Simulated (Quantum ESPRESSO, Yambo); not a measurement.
Related calculations, starting from BP (honeycomb monolayer).

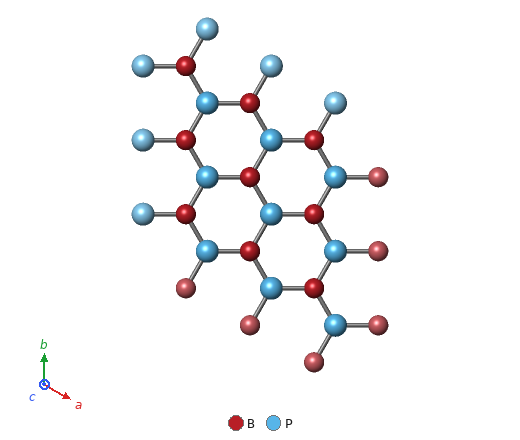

The structure (boron red, phosphorus blue). 3×3×1 cells are drawn. Some periodic images of atoms are drawn too.

The cell holds 2 atoms: 1 B and 1 P. Cell: a = 3.213 Å, b = 3.213 Å, c = 14.000 Å, α = 90.0°, β = 90.0°, γ = 120.0°. Vacuum lies along c.

```xyz
2
Lattice="3.2130 0.0000 0.0000 -1.6065 2.7825 0.0000 0.0000 0.0000 14.0000" Properties=species:S:1:pos:R:3
B     0.0000    1.8550    7.0000
P     1.6065    0.9275    7.0000
```

The structure was relaxed with PBE. The runs that relaxed it are not among those shown.

Binding of the lowest exciton below the direct gap on several meshes. Program: Yambo 5.3.0.

```csv
run,100 / in-plane k points,binding (eV)
27×27×1,0.1372,0.496
18×18×1,0.3086,0.582
15×15×1,0.4444,0.642
12×12×1,0.6944,0.721
9×9×1,1.235,0.812
6×6×1,2.778,0.863
```

Fit the values against 100 / in-plane k points by a straight line and predict the withheld run, 21×21×1 (100 / in-plane k points = 0.2268). How good is the prediction?

Least squares: the means are x = 0.9328 and y = 0.686 eV; Σ(x − x̄)(y − ȳ) = 0.5941 and Σ(x − x̄)² = 4.813, so the slope is 0.1234.

binding: 0.571 +0.1234 x eV, with an r.m.s. residual of 0.063 eV. It predicts 0.599 eV; the run gave 0.540 eV, a miss of −0.059 eV, 16 % of the range of the series. The form is too simple for this series.

With all rows in place the slope between neighbours lies between +0.03315 and +0.5109, so the series is no line and its intercept is not to be trusted; the two rows nearest to it give 0.427 eV.

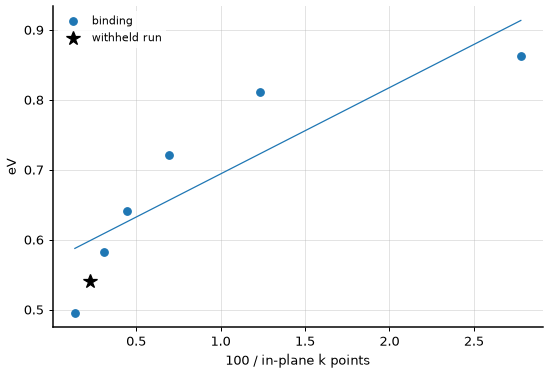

The fit and the withheld run.

Limits: not at the basis limit.

Measured cost of this study's runs, whether or not they are used above (PBE, BP, 2 atoms, cutoff 68 Ry):

| program | run | k-mesh | bands | hardware | wall time |
| --- | --- | --- | --- | --- | --- |
| Quantum ESPRESSO's pw.x | SCF | 12×12×1 | – | 8 MPI ranks of Arm Neoverse V1, shared host | 5.3 s |
| Quantum ESPRESSO's pw.x | states at fixed density | 9×9×1 | 18 | 8 MPI ranks of Arm Neoverse V1, shared host | 3.1 s |
| Quantum ESPRESSO's pw.x | states at fixed density | 12×12×1 | 18 | 8 MPI ranks of Arm Neoverse V1, shared host | 3.6 s |
| Quantum ESPRESSO's pw.x | states at fixed density | 15×15×1 | 18 | 8 MPI ranks of Arm Neoverse V1, shared host | 4.4 s |
| Quantum ESPRESSO's pw.x | states at fixed density | 18×18×1 | 18 | 8 MPI ranks of Arm Neoverse V1, shared host | 8.2 s |
| Quantum ESPRESSO's pw.x | states at fixed density | 21×21×1 | 18 | 8 MPI ranks of Arm Neoverse V1, shared host | 7.7 s |
| Quantum ESPRESSO's pw.x | states at fixed density | 27×27×1 | 18 | 8 MPI ranks of Arm Neoverse V1, shared host | 12 s |

Each time is that of one step. Some steps read the files of earlier runs, which need not all be listed here.

[Paths, hosts, dates, memory and timing lines, banners, echoed tables and standing remarks are left out of the program output.]

[Logs are printed without paths, hosts, clocks, repeated set-up lines and the standing remarks that a program may print on its own settings, such as how far it seeks lower states.]

[Runs of the session that timed out or met a known fault of the program may be left out.]

[Hosts, paths, dates, database ids (printed as entryN), source tags and the programs' standing remarks are cut or masked in the printed files.]

[This study's Quantum ESPRESSO runs used version 7.5.]
